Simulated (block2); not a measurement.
**CH4O2 (methanediol) at DMRG/ANO-RCC-MB**

Aim: the vertical singlet–triplet gap of CH4O2 (methanediol) at DMRG/ANO-RCC-MB, from 2 runs. 

Program for the calculation: block2 0.5.4.

6 further runs of the same task are left out: 5 that didn't finish, 1 set aside as unsound or not needed.

### Step 1. The system as given

CH4O2: 7 atoms, total charge 0, spin state singlet. As SMILES, `OCO`. Geometry: relaxed at PBE0-D4/def2-TZVP. This is a higher conformer, about 15 kJ/mol above the lowest found by a separate search.

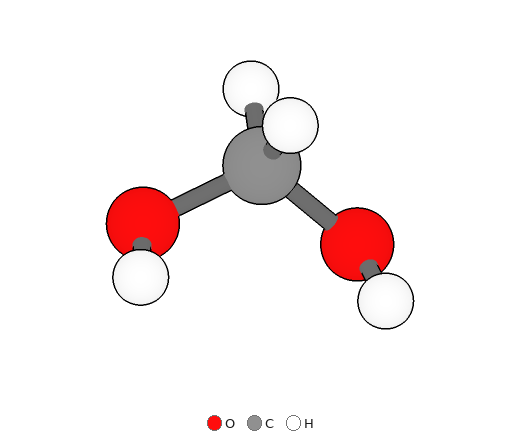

Viewed from a chosen angle; oxygen red, carbon grey, hydrogen white.

### Step 2. The energy at DMRG/ANO-RCC-MB

make_fcidump.py reads:

```python
from pyscf import ao2mo, cc, dft, gto, mcscf, mp, scf
from pyscf.tools import fcidump

geom = """
O
C 1 1.39706
O 2 1.397066 1 114.06125
H 1 0.960459 2 109.49004 3 -78.15097
H 2 1.099625 1 110.5807 4 47.21713
H 2 1.089588 5 109.40867 3 116.34492
H 3 0.960455 2 109.49117 6 -165.63125
"""
mol = gto.M(
    atom=geom,
    basis="ano-rcc-mb",
    spin=0,
    verbose=4,
)
print("basis functions               : %d" % (mol.nao))
mf = scf.RHF(mol)
mf.conv_tol = 1e-10
mf.max_cycle = 200
mf.kernel()
if not mf.converged:
    mf = mf.newton().run(mf.mo_coeff, mf.mo_occ)
print(f"reference energy              : {mf.e_tot:.10f}")
ref = mf
pt = mp.MP2(ref, frozen=3).run()
mycc = cc.CCSD(ref, frozen=3)
mycc.max_cycle = 150
mycc.kernel()
print(f"MP2 total energy              : {pt.e_tot:.10f}")
if mycc.converged:
    print("CCSD total energy             : %.10f" % (mycc.e_tot))
    print("CCSD(T) total energy          : %.10f" % (mycc.e_tot + mycc.ccsd_t()))
    print("T1                            : %.4f" % (mycc.get_t1_diagnostic()))
ks = dft.RKS(mol, xc="wb97x").set(conv_tol=1e-9, verbose=3).run()
if ks.converged:
    print(f"E(wB97X)                      : {ks.e_tot:.8f}")
ks = dft.RKS(mol, xc="revpbe").set(conv_tol=1e-9, verbose=3).run()
if ks.converged:
    print(f"E(revPBE)                     : {ks.e_tot:.8f}")
ks = dft.RKS(mol, xc="b3lyp").set(conv_tol=1e-9, verbose=3).run()
if ks.converged:
    print("E(B3LYP)                      : %.8f" % (ks.e_tot))
ks = dft.RKS(mol, xc="pbe0").set(conv_tol=1e-9, verbose=3).run()
if ks.converged:
    print("E(PBE0)                       : %.8f" % (ks.e_tot))
occ_no, mo = mcscf.addons.make_natural_orbitals(mp.MP2(mf, frozen=3).run())
mf.mo_coeff = mo
cas = mcscf.CASCI(mf, 16, 20)
h1, ecore = cas.get_h1eff()
fcidump.from_integrals("FCIDUMP", h1, cas.get_h2eff(), 16, 20, nuc=ecore, ms=0)
```

input.conf reads:

```
sym c1
orbitals FCIDUMP
nelec 20
spin 0
irrep 1
occ 2 2 2 2 2 2 2 2 2 2 0 0 0 0 0 0
cbias 0.2
schedule
0 25 1E-07 1E-04
4 50 1E-07 1E-04
8 100 1E-07 1E-05
11 100 1E-08 0.0
end
maxiter 17
sweep_tol 1E-06
gaopt default
mem 2g
num_thrds 1
prefix ./tmp
outputlevel 1
onepdm
```

Started as:

```bash
$ python make_fcidump.py && block2main input.conf
```

Output:

```text
$ python make_fcidump.py

[... 65 lines left out ...]
reference energy              : -189.6816094904
[... 34 lines left out ...]
CCSD converged
[... 2 lines left out ...]
CCSD total energy             : -189.8307340642
[... 12 lines left out ...]
converged SCF energy = -190.69515512727
[... 21 lines left out ...]
converged SCF energy = -190.746747475976
[... 57 lines left out ...]
integral sym error =            0
[... 58 lines left out ...]
DMRG Energy = -189.832088224002007
[... 21 lines left out ...]
Expectation | Direction =  forward | BRA bond dimension =  100 | KET bond dimension =  100
Time elapsed =      0.095
NPDM Sorting | Nsites =    16 | Nmaxops =  2 | DotSite = 2 | SymbolFree = T | Compressed = T | LowMem = F | Mem = 2.00 KB
Ttotal =      0.000

DMRG OCC =   1.998 1.998 1.994 1.994 1.985 1.980 1.978 1.974 1.970 1.970 0.036 0.029 0.026 0.024 0.024 0.021
```

It took 38 s on 1 thread of Arm Neoverse V2, shared host; peak memory 0.22 GiB.

### Step 3. The triplet: the energy at DMRG/ANO-RCC-MB

make_fcidump.py reads:

```python
import numpy as np
from pyscf import ao2mo, cc, dft, gto, lo, mcscf, mp, scf
from pyscf.tools import fcidump

geom = """
O
C 1 1.39706
O 2 1.397066 1 114.06125
H 1 0.960459 2 109.49004 3 -78.15097
H 2 1.099625 1 110.5807 4 47.21713
H 2 1.089588 5 109.40867 3 116.34492
H 3 0.960455 2 109.49117 6 -165.63125
"""
mol = gto.M(
    atom=geom,
    basis="ano-rcc-mb",
    spin=2,
    verbose=3,
    max_memory=2000,
)
print("basis functions                = %d" % (mol.nao))
mf = scf.ROHF(mol)
mf.conv_tol = 1e-10
mf.max_cycle = 200
mf.kernel()
if not mf.converged:
    mf = mf.newton().run(mf.mo_coeff, mf.mo_occ)
print(f"E(SCF)                         = {mf.e_tot:.10f}")
# MP2, CCSD and CCSD(T) with the same frozen core
ref = scf.UHF(mol).run(mf.make_rdm1(), conv_tol=1e-10)
pt = mp.MP2(ref, frozen=3).run()
mycc = cc.CCSD(ref, frozen=3)
mycc.max_cycle = 150
mycc.kernel()
print(f"E(MP2)                         = {pt.e_tot:.10f}")
if mycc.converged:
    print("CCSD total energy              = %.10f" % (mycc.e_tot))
    print(f"E(CCSD(T))                     = {mycc.e_tot + mycc.ccsd_t():.10f}")
# a few density functionals on the same geometry and basis
ks = dft.UKS(mol, xc="wb97x").set(conv_tol=1e-9, verbose=3).run(mf.make_rdm1())
if ks.converged:
    print(f"E(wB97X)                       = {ks.e_tot:.8f}")
ks = dft.UKS(mol, xc="revpbe").set(conv_tol=1e-9, verbose=3).run(mf.make_rdm1())
if ks.converged:
    print("E(revPBE)                      = %.8f" % (ks.e_tot))
ks = dft.UKS(mol, xc="b3lyp").set(conv_tol=1e-9, verbose=3).run(mf.make_rdm1())
if ks.converged:
    print("E(B3LYP)                       = %.8f" % (ks.e_tot))
ks = dft.UKS(mol, xc="pbe0").set(conv_tol=1e-9, verbose=3).run(mf.make_rdm1())
if ks.converged:
    print(f"E(PBE0)                        = {ks.e_tot:.8f}")
# split localisation
mo = mf.mo_coeff.copy()
for a, b in ((3, 12), (14, 19)):
    if b - a > 1:
        mo[:, a:b] = lo.Boys(mol, mo[:, a:b]).kernel()
mf.mo_coeff = mo
# write the integrals of the correlated orbitals
cas = mcscf.CASCI(mf, 16, 20)
h1, ecore = cas.get_h1eff()
fcidump.from_integrals("FCIDUMP", h1, cas.get_h2eff(), 16, 20, nuc=ecore, ms=2)
```

input.conf reads:

```
sym c1
orbitals FCIDUMP
nelec 20
spin 2
irrep 1
occ 2 2 2 2 2 2 2 2 2 1 1 0 0 0 0 0
cbias 0.3
schedule
0 50 1E-07 1E-04
3 100 1E-07 1E-04
5 200 1E-07 1E-05
8 200 1E-08 0.0
end
maxiter 14
sweep_tol 1E-06
gaopt default
mem 2g
num_thrds 1
prefix ./tmp
outputlevel 1
onepdm
```

Started as:

```bash
$ python make_fcidump.py && block2main input.conf
```

Output:

```text
$ python make_fcidump.py
basis functions                = 19
converged SCF energy = -189.193712696872
E(SCF)                         = -189.1937126969

WARN: HOMO -0.0266400064340647 >= LUMO -0.0822371469711115

WARN: HOMO -0.0314086353760575 >= LUMO -0.0747148666184583

WARN: HOMO -0.0360244706810501 >= LUMO -0.0671029269492862

WARN: HOMO -0.0355691298270102 >= LUMO -0.0656737634023649

WARN: HOMO -0.035598596079197 >= LUMO -0.0655137692012203

WARN: HOMO -0.0355345876703702 >= LUMO -0.0655175419902503

WARN: HOMO -0.035594636857214 >= LUMO -0.0654980776895414

WARN: HOMO -0.0355974407981164 >= LUMO -0.0654937847415142

WARN: HOMO -0.0356070008253996 >= LUMO -0.0654876791374649

WARN: HOMO -0.0356256705990441 >= LUMO -0.0654644010967242

WARN: HOMO -0.0356320812592411 >= LUMO -0.0654418651019862

WARN: HOMO -0.0356330126705251 >= LUMO -0.0654274347507255

[... 4 lines left out ...]
WARN: HOMO -0.0356378496509394 >= LUMO -0.0654234352270435
[... 22 lines left out ...]
WARN: HOMO -0.0046683361358722 >= LUMO -0.156469714756045
[... 17 lines left out ...]
WARN: HOMO -0.00447322707365033 >= LUMO -0.156597088535135
[... 18 lines left out ...]
WARN: HOMO 0.0952895522957514 >= LUMO -0.265676860701889
[... 17 lines left out ...]
SCF not converged.
[... 16 lines left out ...]
WARN: HOMO 0.0773342690546258 >= LUMO -0.2446970641409
[... 15 lines left out ...]
SCF not converged.
SCF energy = -190.345978043437 after 50 cycles  <S^2> = 2.0056444  2S+1 = 3.0037606
[... 17 lines left out ...]
WARN: HOMO 0.0764788089550614 >= LUMO -0.233147170662484
[... 49 lines left out ...]
integral sym error =            0
[... 49 lines left out ...]
DMRG Energy = -189.435365839989288
[... 21 lines left out ...]
Expectation | Direction = backward | BRA bond dimension =  200 | KET bond dimension =  200
Time elapsed =      0.440
NPDM Sorting | Nsites =    16 | Nmaxops =  2 | DotSite = 2 | SymbolFree = T | Compressed = T | LowMem = F | Mem = 2.00 KB
Ttotal =      0.000

DMRG OCC =   1.776 1.976 1.976 1.925 1.976 1.877 1.880 1.925 1.778 1.751 0.671 0.215 0.026 0.027 0.112 0.108
```

It took 7.7 min on 1 thread of Arm Neoverse V2, shared host; peak memory 0.36 GiB.

### Step 4. Results

At DMRG/ANO-RCC-MB, 3 core orbitals frozen:

```
                                              quantity          value
                  run 1, DMRG/ANO-RCC-MB: total energy  -189.83209 Eh
run 1, DMRG/ANO-RCC-MB: T1 diagnostic of the CCSD step          0.008
                                 triplet: total energy  -189.43537 Eh
      vertical energy of the triplet above the singlet      10.795 eV
```

**Reading.** At this shape the triplet lies 10.80 eV (249 kcal/mol) above the singlet. In a minimal basis such a difference can be off by several eV, whatever the method. The basis (run 1, DMRG/ANO-RCC-MB) was made for a relativistic Hamiltonian, but the run is non-relativistic. The basis (triplet) was made for a relativistic Hamiltonian, but the run is non-relativistic.
